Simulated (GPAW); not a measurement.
# Charge redistribution in NiSb

NiSb in the hexagonal space group P6₃/mmc, with a = 3.970 Å and c = 5.171 Å. The map shows the electron density less that of free, spherical, neutral atoms set at the same places, in a plane through a Ni atom and its nearest neighbour. It comes from a density by PBE in GPAW (a 450 eV cutoff and 7 × 7 × 5 k-points). The cell and the atoms were relaxed with PBE first. The run is spin-polarised and started ferromagnetic. Green marks more electrons than in the free atoms, pink fewer; grey discs hide the 0.65 Å about each nucleus in or near the plane.

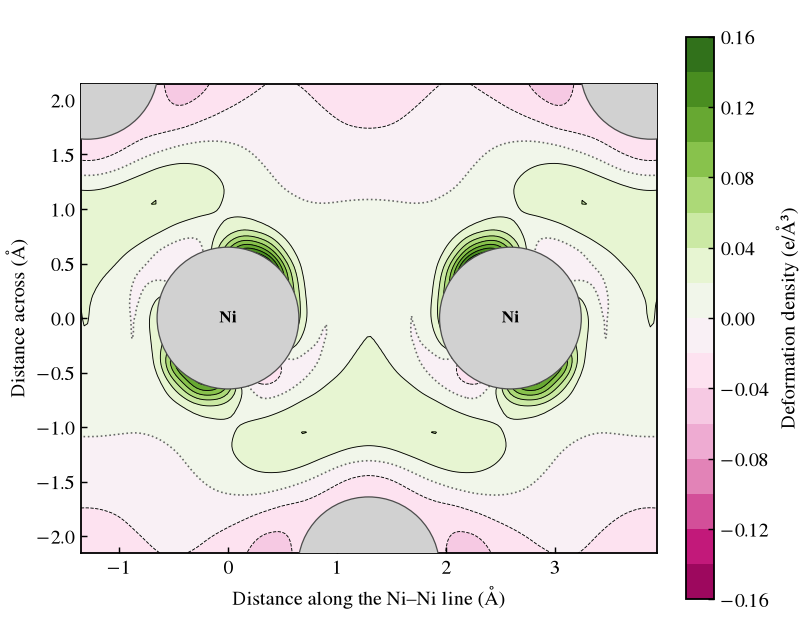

The two atoms are 2.58 Å apart. Halfway between them the deformation density is 0.021 e/Å³. Whether NiSb takes this structure at room conditions isn't tested here.

Unless a measurement is named, the values are calculated.

Run time: 49 s on 4 MPI ranks of Arm Neoverse N1, shared host (GPAW, SCF and density, PBE, spin-polarised, NiSb, 4 atoms, k-mesh 7×7×5, cutoff 450 eV).
